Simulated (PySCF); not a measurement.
```xyz
7
charge 0, multiplicity 1
C    -0.5052   -0.1708    0.1238
B     1.0473   -0.1417    0.0041
Cl    1.9461    1.3596   -0.1058
Cl    1.9647   -1.6396   -0.0337
H    -0.9592    0.8277    0.1572
H    -0.7993   -0.7344    1.0248
H    -0.9266   -0.7291   -0.7293
```

Describe the molecule in this file.

The molecule is CH₃BCl₂. Its SMILES string is `CB(Cl)Cl`. It has no ring. Coordination: 1 C tetrahedral; 1 B trigonal planar.

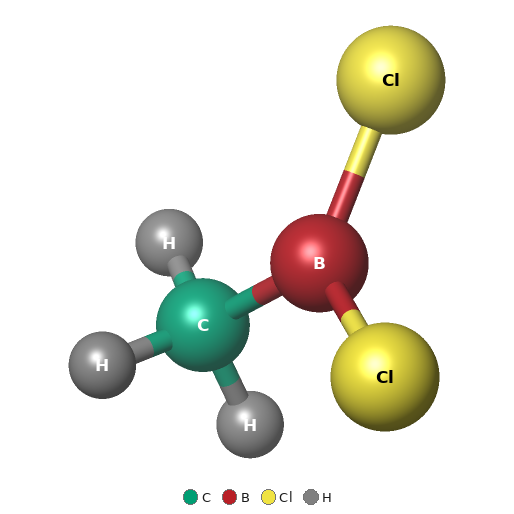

(Drawn from a calculation with PySCF.)

The PBE0/def2-TZVP NMR shielding run behind this (7 atoms in its input) took 10 s of wall time on one thread of Arm Neoverse V1, with a peak memory of 0.65 GiB. The host was shared, so the time is rough.
